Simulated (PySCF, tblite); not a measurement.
# C₂H₈GeN radical: geometry, infrared bands and EPR parameters

What infrared bands and EPR parameters should C₂H₈GeN radical (`C[N][CH2][GeH3]`) show?

The runs use tblite 0.8.0 and PySCF 2.14.0, with density-fitted response routines of our own; the level of theory stands in each step. All values are computed, except where a source is named. Atoms are numbered from 0 throughout.

**1. Starting geometry**

12 atoms, charge 0, multiplicity 2; geometry from: force field or distance geometry start.

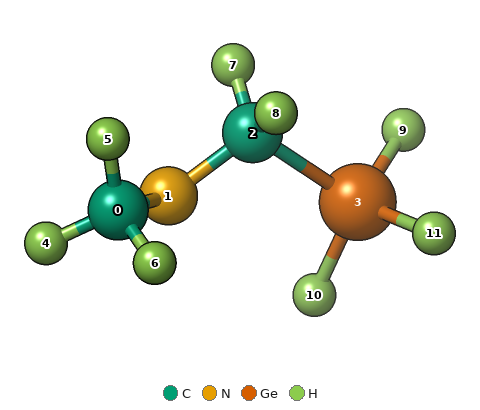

As it starts; carbon teal, nitrogen amber, germanium orange, hydrogen green, atoms numbered; sticks join atoms by distance.

**2. Optimising the geometry with GFN2-xTB**

Job settings and geometry (Å):

```
{"job": {"kind": "relax", "xc": "GFN2-xTB", "basis": "xTB"}, "charge": 0, "multiplicity": 2}
C      1.959400     0.247600     0.148100
N      0.731900     0.229800    -0.633300
C     -0.249600    -0.693900    -0.138900
Ge    -1.939700     0.319900    -0.106900
H      2.708100     0.787900    -0.467200
H      2.300600    -0.782500     0.353100
H      1.880500     0.822200     1.085400
H     -0.328700    -1.494500    -0.908500
H     -0.035400    -1.139300     0.839000
H     -3.013700    -0.515500    -0.833600
H     -1.712800     1.708600    -0.755000
H     -2.299300     0.509200     1.391800
```

Command:

```console
OMP_NUM_THREADS=1 python probes_run.py task.json out
```

The driver reads the jobs from task.json and runs them one after another.

Log:

```text
step      E/eV     max force
  0    -356.68920    1.767
  1    -356.78554    0.640
  2    -356.82535    0.414
  3    -356.84041    0.383
  4    -356.85986    0.381
  5    -356.86827    0.270
  6    -356.87520    0.195
  7    -356.87864    0.192
  8    -356.88412    0.264
  9    -356.88948    0.312
 10    -356.89455    0.247
 11    -356.89755    0.125
 12    -356.89929    0.108
 13    -356.90077    0.111
 14    -356.90230    0.158
 15    -356.90403    0.159
 16    -356.90610    0.152
 17    -356.90848    0.156
 18    -356.91104    0.120
 19    -356.91357    0.132
 20    -356.91599    0.137
 21    -356.91867    0.131
 22    -356.92172    0.155
 23    -356.92490    0.163
 24    -356.92809    0.156
 25    -356.93106    0.147
 26    -356.93403    0.144
 27    -356.93765    0.183
 28    -356.94196    0.189
 29    -356.94633    0.152
 30    -356.94997    0.210
 31    -356.94649    0.413
 32    -356.95602    0.155
 33    -356.95902    0.147
 34    -356.96829    0.157
 35    -356.97021    0.159
 36    -356.97680    0.150
 37    -356.97884    0.141
 38    -356.98088    0.110
 39    -356.98209    0.107
 40    -356.98370    0.109
 41    -356.98502    0.090
 42    -356.98600    0.089
 43    -356.98668    0.077
 44    -356.98726    0.057
 45    -356.98774    0.062
 46    -356.98813    0.050
 47    -356.98845    0.056
 48    -356.98879    0.042
 49    -356.98921    0.054
 50    -356.98967    0.059
 51    -356.99012    0.053
 52    -356.99051    0.048
 53    -356.99085    0.053
 54    -356.99123    0.070
 55    -356.99178    0.081
 56    -356.99247    0.064
 57    -356.99314    0.074
 58    -356.99369    0.078
 59    -356.99422    0.069
 60    -356.99486    0.072
 61    -356.99566    0.069
 62    -356.99652    0.087
 63    -356.99735    0.092
 64    -356.99827    0.092
 65    -356.99962    0.121
 66    -357.00143    0.129
 67    -357.00353    0.120
 68    -357.00590    0.126
 69    -357.00862    0.120
 70    -357.00667    0.309
 71    -357.01402    0.127
 72    -357.01665    0.104
 73    -357.02068    0.126
 74    -357.02212    0.079
 75    -357.02286    0.074
 76    -357.02497    0.079
 77    -357.02610    0.092
 78    -357.02765    0.060
 79    -357.02822    0.049
 80    -357.02852    0.036
 81    -357.02867    0.024
 82    -357.02878    0.023
 83    -357.02887    0.033
 84    -357.02896    0.037
 85    -357.02905    0.030
 86    -357.02912    0.019
 87    -357.02916    0.013
 88    -357.02918    0.013
 89    -357.02920    0.013
 90    -357.02922    0.009
```

Relaxation path: (not every step is listed)

```tsv
step	energy from step 0 (eV)	largest force (eV/Å)
0	0.0000	1.7670
1	-0.0963	0.6400
2	-0.1361	0.4139
3	-0.1512	0.3829
4	-0.1707	0.3810
5	-0.1791	0.2697
6	-0.1860	0.1945
7	-0.1894	0.1915
8	-0.1949	0.2641
15	-0.2148	0.1588
22	-0.2325	0.1551
29	-0.2571	0.1516
36	-0.2876	0.1496
43	-0.2975	0.0774
50	-0.3005	0.0586
57	-0.3039	0.0737
64	-0.3091	0.0920
71	-0.3248	0.1270
78	-0.3384	0.0597
85	-0.3398	0.0300
86	-0.3399	0.0188
87	-0.3400	0.0131
88	-0.3400	0.0131
89	-0.3400	0.0127
90	-0.3400	0.0095
```

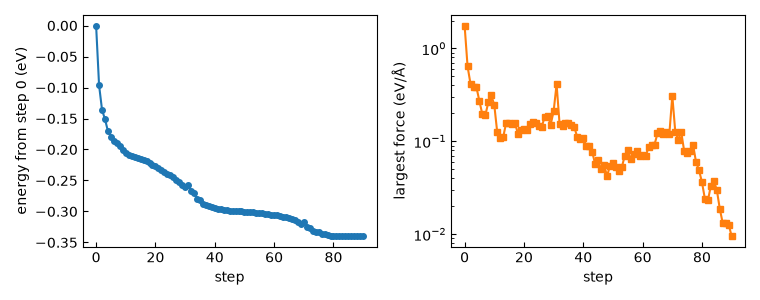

Energy and force, step by step.

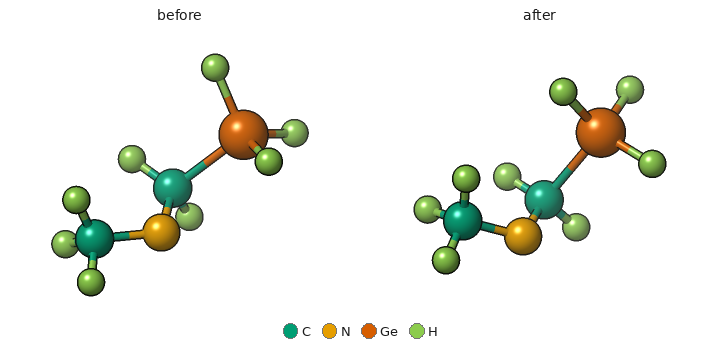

The geometry before (left) and after (right).

Distances of close pairs at the start and the end, largest changes first:

```tsv
bond	before (Å)	after (Å)	change (Å)
N1–C2	1.436	1.377	-0.059
Ge3–H10	1.549	1.491	-0.059
C2–Ge3	1.971	2.030	+0.058
Ge3–H11	1.553	1.501	-0.052
C0–N1	1.455	1.413	-0.042
Ge3–H9	1.543	1.507	-0.036
C2–H7	1.113	1.094	-0.019
C0–H4	1.110	1.090	-0.019
```

The final coordinates are the input of the step that follows.

**3. Vibrational analysis with GFN2-xTB**

Job settings and geometry (Å):

```
{"job": {"kind": "ir", "xc": "GFN2-xTB", "basis": "xTB"}, "charge": 0, "multiplicity": 2}
C      1.775044     0.293452     0.328060
N      0.898423     0.049800    -0.752912
C     -0.133617    -0.829283    -0.511719
Ge    -1.736170     0.327386    -0.050397
H      2.683074     0.757776    -0.057185
H      2.026231    -0.616150     0.894313
H      1.315275     0.997034     1.040599
H     -0.428726    -1.334487    -1.436032
H      0.029510    -1.565079     0.291008
H     -2.976864    -0.491726     0.193378
H     -1.990272     1.290955    -1.159048
H     -1.460709     1.119638     1.193908
```

Log:

```text
mode    cm-1     km/mol
  1      38.5      2.69
  2     109.8      4.04
  3     118.7      0.33
  4     159.0     17.49
  5     393.9     11.99
  6     428.5     29.54
  7     464.9     26.68
  8     539.4     31.45
  9     735.3    440.76
 10     796.3    133.94
 11     833.0     41.13
 12     850.7    141.04
 13     997.9     14.26
 14    1014.8     18.38
 15    1065.7     22.24
 16    1121.4     15.44
 17    1217.3     12.70
 18    1258.7      6.69
 19    1382.0      3.48
 20    1423.7      9.54
 21    1449.2      4.09
 22    1465.8      8.17
 23    1909.4    162.84
 24    2016.6    458.30
 25    2091.2    414.52
 26    2796.8     77.19
 27    2819.9     30.62
 28    2858.3     67.13
 29    2902.0     29.37
 30    2998.3     27.14
```

Which atoms move in the most intense modes:

```tsv
cm⁻¹	km/mol	atoms
735	440.8	H10 35 %, H11 31 %, H9 28 %
796	133.9	H7 25 %, H8 23 %, H9 19 %, C2 18 %
851	141.0	H11 49 %, H10 37 %, H9 13 %
1909	162.8	H9 71 %, H11 20 %
2017	458.3	H11 72 %, H9 24 %
2091	414.5	H10 89 %
2797	77.2	H8 93 %
2858	67.1	H5 79 %, H6 17 %
```

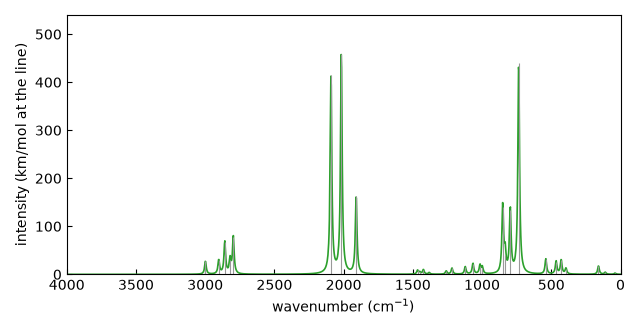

The infrared spectrum from these modes, unscaled. Lines are broadened to a width of 14 cm⁻¹ (Lorentzian).

**4. EPR parameters: B3LYP/def2-TZVP-core+pcH-1**

The job, as its differences from that of step 3:

```diff
@@ -1,2 +1,2 @@
-{"job": {"kind": "ir", "xc": "GFN2-xTB", "basis": "xTB"}, "charge": 0, "multiplicity": 2}
+{"job": {"kind": "epr", "basis": "pcH-1"}, "charge": 0, "multiplicity": 2}
 C      1.775044     0.293452     0.328060
```

Level: UKS B3LYP, def2-TZVP-core on Ge, pcH-1 on C H N, non-relativistic, mean-field spin-orbit, GIAO.

Log:

```text
UKS, coarse grid
  cycle   1  E = -2212.69052793  |g| = 1.33e+00
  cycle   2  E = -2212.62910981  |g| = 9.10e-01
  cycle   3  E = -2212.73898876  |g| = 4.02e-01
  cycle   4  E = -2212.77802653  |g| = 8.41e-02
  cycle   5  E = -2212.78087960  |g| = 1.71e-02
  cycle   6  E = -2212.78100017  |g| = 3.55e-03
  cycle   7  E = -2212.78100874  |g| = 1.80e-03
  cycle   8  E = -2212.78101067  |g| = 7.86e-04
UKS, final grid
  cycle   1  E = -2212.78095554  |g| = 9.62e-04
  cycle   2  E = -2212.78095511  |g| = 1.36e-03
  cycle   3  E = -2212.78095599  |g| = 5.12e-05
  cycle   4  E = -2212.78095599  |g| = 3.98e-05
  cycle   5  E = -2212.78095599  |g| = 1.29e-05
E = -2212.78095599 Eh   <S^2> = 0.7545 (exact 0.7500)
g shifts (ppm)      1          2          3
  rmc          -212       -212       -212
  gc            -11         37         44
  oz_so        -320       4125       5751
  total        -543       3951       5583
hyperfine (MHz)  atom isotope    a_iso     a_fc   dipolar eigenvalues
    0   13C     -31.54     -31.57     -3.15     -1.08      4.23
    1   14N      32.45      32.44    -39.48    -38.94     78.42
    2   13C     -34.62     -34.65     -4.75      0.63      4.12
    3  73Ge     -69.22     -69.92    -13.54      6.35      7.19
    4    1H      19.31      19.29     -5.37     -4.93     10.29
    5    1H      59.95      59.95     -4.81     -4.16      8.97
    6    1H     155.88     155.87     -5.61     -3.43      9.04
    7    1H      67.27      67.26     -5.18     -4.22      9.40
    8    1H      28.55      28.54     -3.98     -3.74      7.72
    9    1H      43.25      43.22     -2.33     -0.25      2.58
   10    1H      -4.80      -4.82     -2.95     -1.53      4.49
   11    1H       2.98       2.95     -3.07     -0.93      4.00
```

Wall time 77 s (1 thread of Arm Neoverse V1, shared host); peak memory 0.88 GiB.

Principal g values 2.00178, 2.00627, 2.00790; g(iso) = 2.00532, against 2.00232 for a free electron.

Hyperfine couplings; where a row names several nuclei, a(iso) is their mean (it holds for fast rotation or exchange) and the dipolar term the largest among them:

```tsv
nuclei	isotope	a(iso) (MHz)	a(iso) (G, at g = 2.0023)	largest dipolar term (MHz)
H4, H5, H6	1H	78.4	28.0	10.3
Ge3	73Ge	-69.2	-24.7	-13.5
H7, H8	1H	47.9	17.1	9.4
C2	13C	-34.6	-12.4	-4.7
N1	14N	32.5	11.6	78.4
C0	13C	-31.5	-11.3	4.2
H9, H10, H11	1H	13.8	4.9	4.5
```

Mulliken spin populations:

```tsv
atom	value (e)
C0	-0.07
N1	0.81
C2	-0.06
Ge3	0.13
H4	0.01
H5	0.03
H6	0.07
H7	0.03
H8	0.01
H9	0.03
H10	0.00
H11	0.00
```

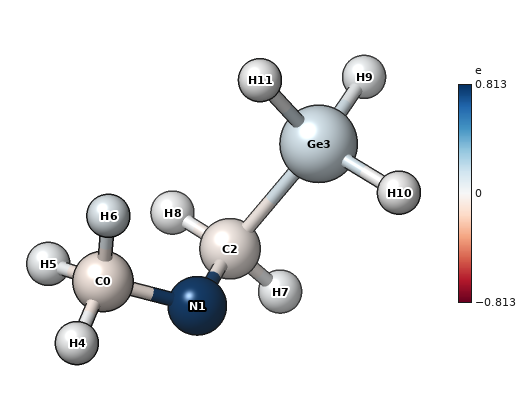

Mulliken spin populations, as colours on the atoms.

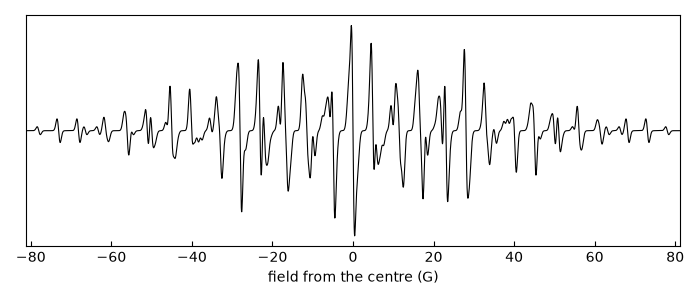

First-order isotropic spectrum (first derivative, main isotopes with spin only, couplings over 0.8 MHz, Gaussian width 0.4 G; couplings of the frozen geometry, rotation of groups not averaged beyond the rows shown).

Orbitals, density, ELF and potential are computed afterwards from the orbital file.

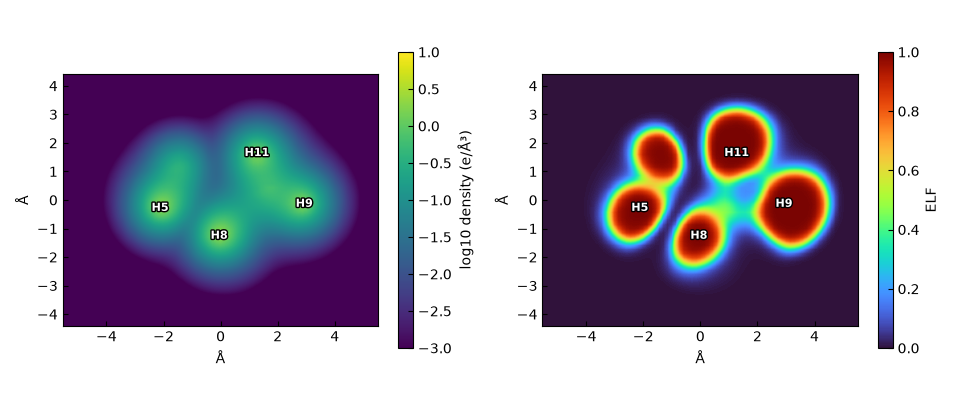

Density (left) and ELF (right) in a plane through or near 4 of the atoms.

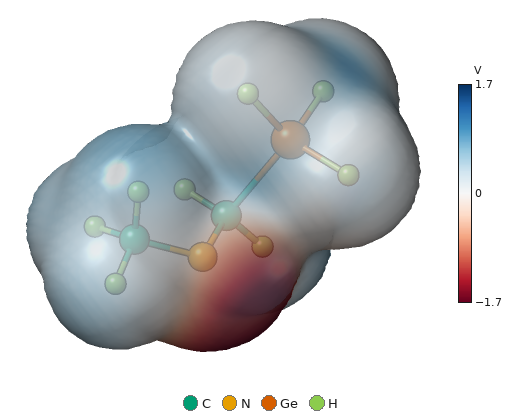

Electrostatic potential on the surface of density 0.002 e/bohr³; red is low, blue high. It runs from -1.70 V near N1 to 1.01 V near H7.

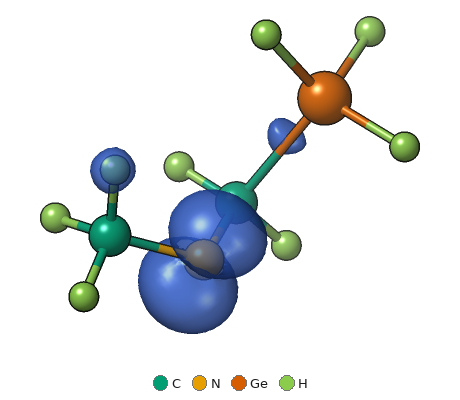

Spin density at ±0.07 e/Å³ (alpha excess blue, beta excess red).

**5. What came out**

```
                                                                  quantity                       value
                                 strongest single infrared mode (GFN2-xTB)       2017 cm⁻¹, 458 km/mol
                                              zero-point energy (GFN2-xTB)               54.7 kcal/mol
                                                            g(iso) (B3LYP)                     2.00532
                                                                      ⟨S²⟩          0.754 (exact 0.75)
                                        largest a(iso) (averaged by class)  1H on H4, H5, H6, 78.4 MHz
potential on the surface of density 0.002 e/bohr³, 1st and 99th percentile          -1.70 V and 1.01 V
```

What this shows: The optimisation took 90 steps and gained 0.340 eV; among the close pairs (by a distance rule), N1–C2 changed most, from 1.436 to 1.377 Å. All 30 modes are real, so the xTB geometry is a minimum. The strongest single mode, at 2017 cm⁻¹, moves mainly H11. Unscaled tight-binding wavenumbers are off by several per cent, some by more. Its intensities can rank the bands wrongly. Most of the unpaired spin sits on N1 (0.81 e). The isotropic g lies 3.0 ppt above the free-electron value. The hyperfine terms hold no scalar relativity, which the heavier nuclei need. The conformer search found further structures of the same energy, which may be mirror or relabelled copies of this one.
